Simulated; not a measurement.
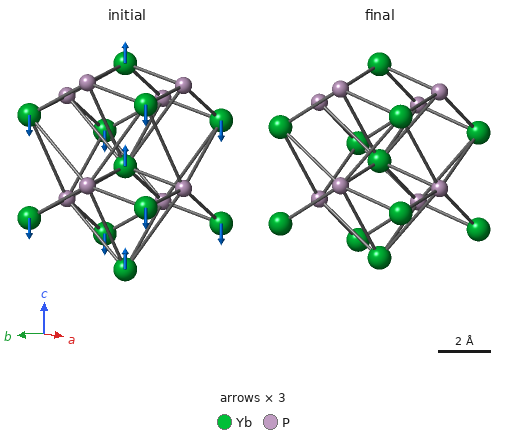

The structure of crystalline YbP (built on the PbO type) (coarse preliminary run) before (left) and after (right) a relaxation, at one scale. The blue arrows give the displacements (the part carried along by the change of the cell is left out), 3 times their true length.

The picture is a ball-and-stick view of the atoms within 5.0 Å of the atom that moves most (axes of the cell of the calculation), seen from a free direction.

Case: volume 28.769 Å^3/atom.

The calculation used DFT PBE+U, scalar-relativistic, plane waves, PAW.

Input file:
```yaml
crystal:
  lattice:
    - [5.3555193878, 0.0, 0.0]
    - [0.0, 5.3555193878, 0.0]
    - [0.0, 0.0, 4.0122389981]
  atoms:
    - { symbol: Yb, position: [0.5, 0.0, 0.2638882094], spin: 0.05 }
    - { symbol: Yb, position: [0.0, 0.5, 0.7361117906], spin: 0.05 }
    - { symbol: P, position: [0.0, 0.0, 0.0] }
    - { symbol: P, position: [0.5, 0.5, 0.0] }
basis:
  ecutwfc: 420
  ecutrho_ratio: 4
kpoints:
  mp_grid: { grid: [4, 4, 4] }
hamiltonian:
  xc: pbe
  hubbard:
    sites:
      - { species: Yb, l: f, u_eff: 6.0, starting_ns: start.occupation_matrices }
    ns_hold: { iters: 6 }
scf:
  occupations: { method: gaussian, width: 0.05 }
  lower_state_search: "off"
output:
  forces: true
  stress: true
  eigenvalues: true
  populations: true
magnetization:
  spin_polarized: true
relax:
  f_tol: 0.04
  max_steps: 40
  cell: { stress_tol: 0.4, fix: [volume] }
```

Launched with:
```bash
dft run input.yaml --threads 2 --pin off --max-ram 2662MiB --backend cpu --events-out ev --progress --plain --runs-dir out
```

### What changed between the two?

Over 4 accepted moves (5 points after the start) the energy falls by 13.4 meV per atom. The largest force component goes from 0.1 to 0.024 eV/Å. Pressure: −5.26 GPa at the start and −7.88 GPa at the end. At 1 point the geometry stayed and the basis and grid were re-selected for the new cell (energy shift of 0.2 meV per atom at most each time). The largest moves relative to the cell, 0.28 Å, are those of Yb1 and Yb2. Yb1 goes along +c. P stays in place. The drawn cell changes at constant volume: a = b 5.356 → 5.527 Å (+3.2 %), c 4.012 → 3.766 Å (−6.1 %). Among the contacts that change: Yb1–P3 3.987 → 3.720 Å, Yb1–P3 (another image) 2.879 → 3.044 Å. Among the angles between lasting bonds that change: Yb1–P3–Yb1 136.9° → 130.4°, P3–Yb1–P3 136.9° → 130.4°, Yb1–P3–Yb2 97.8° → 100.1°. The space group stays P4/nmm (No. 129). The program noted that the starting moments weren't kept.

Limits of the set-up: the k-point mesh is coarse for a cell with partly filled bands.

Run time: the PBE+U fixed-volume relaxation behind this (4 atoms in its input) took 46 s (wall time) on 2 threads of Arm Neoverse V2, with a peak memory of 0.52 GiB. The host was shared with other jobs. The program was a development build.
